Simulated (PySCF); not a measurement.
C$_{4}$H$_{10}$Si: NMR shielding calculation

The run: NMR shielding calculation of C$_{4}$H$_{10}$Si, SMILES [SiH3]CC1CC1. Method and program: GIAO BLYP/pcSseg-1 NMR shielding, non-relativistic, gas phase (PySCF 2.14.0).

The run did not end well. The geometry comes from this level: GFN2-xTB.

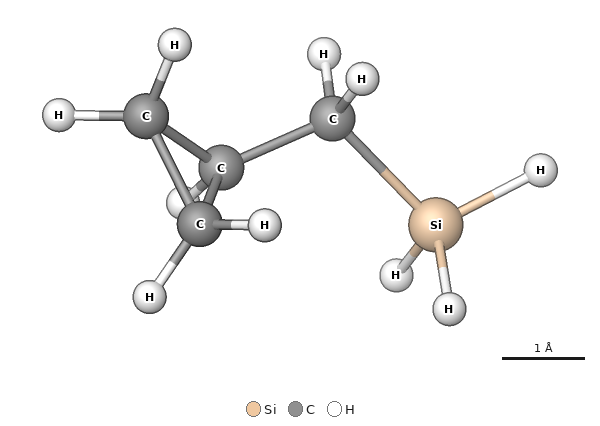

Fig. 1: The structure (ball-and-stick view, seen at a tilt). Bond lengths as drawn: C–C 1.50 to 1.51 Å, C–H 1.08 to 1.09 Å, C–Si 1.90 Å and H–Si 1.46 Å.

The input
```
{"job": {"kind": "nmr", "xc": "BLYP", "basis": "pcSseg-1", "pop": false, "scf": {"diis": false, "max_cycle": 59}}, "charge": 0, "multiplicity": 1}
Si     2.182334    -0.209972     0.355451
C      0.672949     0.608963    -0.466624
C     -0.537356    -0.291760    -0.474504
C     -1.397860    -0.396322     0.746168
C     -1.918131     0.292891    -0.480676
H      3.308370     0.726002     0.314858
H      2.531014    -1.431627    -0.373216
H      1.865134    -0.542714     1.745338
H      0.916928     0.887739    -1.495068
H      0.424745     1.535349     0.055038
H     -0.395072    -1.201984    -1.045949
H     -1.813150    -1.356671     1.012322
H     -1.141307     0.215174     1.598384
H     -2.688866    -0.195478    -1.058159
H     -2.014146     1.368400    -0.455275
```

The first line tells a small driver script what to run in PySCF; the rest is the geometry in Å.

Machine: 1 CPU thread, shared host.

Launched with:
```bash
OMP_NUM_THREADS=1 python <driver script> task.json out
```

Output
```
final grid: 110480 points
cycle   1  E = -447.6716399197  dE =  2.746e-01  |g| = 5.657e-01  |ddm| = 3.369e+00
cycle   2  E = -447.5181432282  dE =  1.535e-01  |g| = 9.376e-01  |ddm| = 1.487e+00
cycle   3  E = -447.1373505711  dE =  3.808e-01  |g| = 1.559e+00  |ddm| = 2.220e+00
cycle   4  E = -444.3821816299  dE =  2.755e+00  |g| = 3.336e+00  |ddm| = 1.009e+01
cycle   5  E = -423.5242996246  dE =  2.086e+01  |g| = 7.892e+00  |ddm| = 1.211e+01
cycle   6  E = -342.9514039696  dE =  8.057e+01  |g| = 8.871e+00  |ddm| = 1.051e+02
cycle   7  E = -229.0146231310  dE =  1.139e+02  |g| = 1.900e+01  |ddm| = 1.057e+02
cycle   8  E = -136.4368472114  dE =  9.258e+01  |g| = 2.723e+01  |ddm| = 5.027e+01
cycle   9  E = -174.1419536172  dE = -3.771e+01  |g| = 2.057e+01  |ddm| = 5.064e+01
cycle  10  E = -143.2385280703  dE =  3.090e+01  |g| = 2.688e+01  |ddm| = 3.193e+01
cycle  11  E = -174.9492521039  dE = -3.171e+01  |g| = 2.065e+01  |ddm| = 3.196e+01
cycle  12  E = -143.2463019635  dE =  3.170e+01  |g| = 2.688e+01  |ddm| = 3.196e+01
cycle  13  E = -174.9594152615  dE = -3.171e+01  |g| = 2.065e+01  |ddm| = 3.196e+01
cycle  14  E = -143.2459522195  dE =  3.171e+01  |g| = 2.688e+01  |ddm| = 3.196e+01
cycle  15  E = -174.9594633124  dE = -3.171e+01  |g| = 2.065e+01  |ddm| = 3.196e+01
cycle  16  E = -143.2459444941  dE =  3.171e+01  |g| = 2.688e+01  |ddm| = 3.196e+01
cycle  17  E = -174.9594632922  dE = -3.171e+01  |g| = 2.065e+01  |ddm| = 3.196e+01
cycle  18  E = -143.2459443343  dE =  3.171e+01  |g| = 2.688e+01  |ddm| = 3.196e+01
cycle  19  E = -174.9594632853  dE = -3.171e+01  |g| = 2.065e+01  |ddm| = 3.196e+01
cycle  20  E = -143.2459443312  dE =  3.171e+01  |g| = 2.688e+01  |ddm| = 3.196e+01
cycle  21  E = -174.9594632851  dE = -3.171e+01  |g| = 2.065e+01  |ddm| = 3.196e+01
cycle  22  E = -143.2459443312  dE =  3.171e+01  |g| = 2.688e+01  |ddm| = 3.196e+01
cycle  23  E = -174.9594632851  dE = -3.171e+01  |g| = 2.065e+01  |ddm| = 3.196e+01
cycle  24  E = -143.2459443312  dE =  3.171e+01  |g| = 2.688e+01  |ddm| = 3.196e+01
cycle  25  E = -174.9594632851  dE = -3.171e+01  |g| = 2.065e+01  |ddm| = 3.196e+01
cycle  26  E = -143.2459443312  dE =  3.171e+01  |g| = 2.688e+01  |ddm| = 3.196e+01
cycle  27  E = -174.9594632851  dE = -3.171e+01  |g| = 2.065e+01  |ddm| = 3.196e+01
cycle  28  E = -143.2459443312  dE =  3.171e+01  |g| = 2.688e+01  |ddm| = 3.196e+01
cycle  29  E = -174.9594632851  dE = -3.171e+01  |g| = 2.065e+01  |ddm| = 3.196e+01
cycle  30  E = -143.2459443312  dE =  3.171e+01  |g| = 2.688e+01  |ddm| = 3.196e+01
cycle  31  E = -174.9594632851  dE = -3.171e+01  |g| = 2.065e+01  |ddm| = 3.196e+01
cycle  32  E = -143.2459443312  dE =  3.171e+01  |g| = 2.688e+01  |ddm| = 3.196e+01
cycle  33  E = -174.9594632851  dE = -3.171e+01  |g| = 2.065e+01  |ddm| = 3.196e+01
cycle  34  E = -143.2459443312  dE =  3.171e+01  |g| = 2.688e+01  |ddm| = 3.196e+01
cycle  35  E = -174.9594632851  dE = -3.171e+01  |g| = 2.065e+01  |ddm| = 3.196e+01
cycle  36  E = -143.2459443312  dE =  3.171e+01  |g| = 2.688e+01  |ddm| = 3.196e+01
cycle  37  E = -174.9594632851  dE = -3.171e+01  |g| = 2.065e+01  |ddm| = 3.196e+01
cycle  38  E = -143.2459443312  dE =  3.171e+01  |g| = 2.688e+01  |ddm| = 3.196e+01
cycle  39  E = -174.9594632851  dE = -3.171e+01  |g| = 2.065e+01  |ddm| = 3.196e+01
cycle  40  E = -143.2459443312  dE =  3.171e+01  |g| = 2.688e+01  |ddm| = 3.196e+01
cycle  41  E = -174.9594632851  dE = -3.171e+01  |g| = 2.065e+01  |ddm| = 3.196e+01
cycle  42  E = -143.2459443312  dE =  3.171e+01  |g| = 2.688e+01  |ddm| = 3.196e+01
cycle  43  E = -174.9594632851  dE = -3.171e+01  |g| = 2.065e+01  |ddm| = 3.196e+01
cycle  44  E = -143.2459443312  dE =  3.171e+01  |g| = 2.688e+01  |ddm| = 3.196e+01
cycle  45  E = -174.9594632851  dE = -3.171e+01  |g| = 2.065e+01  |ddm| = 3.196e+01
cycle  46  E = -143.2459443312  dE =  3.171e+01  |g| = 2.688e+01  |ddm| = 3.196e+01
cycle  47  E = -174.9594632851  dE = -3.171e+01  |g| = 2.065e+01  |ddm| = 3.196e+01
cycle  48  E = -143.2459443312  dE =  3.171e+01  |g| = 2.688e+01  |ddm| = 3.196e+01
cycle  49  E = -174.9594632851  dE = -3.171e+01  |g| = 2.065e+01  |ddm| = 3.196e+01
cycle  50  E = -143.2459443311  dE =  3.171e+01  |g| = 2.688e+01  |ddm| = 3.196e+01
cycle  51  E = -174.9594632851  dE = -3.171e+01  |g| = 2.065e+01  |ddm| = 3.196e+01
cycle  52  E = -143.2459443312  dE =  3.171e+01  |g| = 2.688e+01  |ddm| = 3.196e+01
cycle  53  E = -174.9594632851  dE = -3.171e+01  |g| = 2.065e+01  |ddm| = 3.196e+01
cycle  54  E = -143.2459443312  dE =  3.171e+01  |g| = 2.688e+01  |ddm| = 3.196e+01
cycle  55  E = -174.9594632851  dE = -3.171e+01  |g| = 2.065e+01  |ddm| = 3.196e+01
cycle  56  E = -143.2459443311  dE =  3.171e+01  |g| = 2.688e+01  |ddm| = 3.196e+01
cycle  57  E = -174.9594632851  dE = -3.171e+01  |g| = 2.065e+01  |ddm| = 3.196e+01
cycle  58  E = -143.2459443312  dE =  3.171e+01  |g| = 2.688e+01  |ddm| = 3.196e+01
cycle  59  E = -174.9594632851  dE = -3.171e+01  |g| = 2.065e+01  |ddm| = 3.196e+01
SCF not converged, last energy = -174.9594632851
```

What the run reported

| quantity | value |
| --- | --- |
| outcome | not converged |
| total energy | −174.959463 hartree |
| HOMO | −123.61 eV |
| LUMO | −120.66 eV |
| dipole moment | 343.80 D |
| wall time | 62 s |
| peak memory | 0.47 GiB |

What went wrong

Some settings of this run were drawn to be unusual or wrong. The run did not converge. At least one of its steps failed, so the values that rest on that step are not results.

Hardware used: one thread of Arm Neoverse V1. The machine was shared with other jobs.
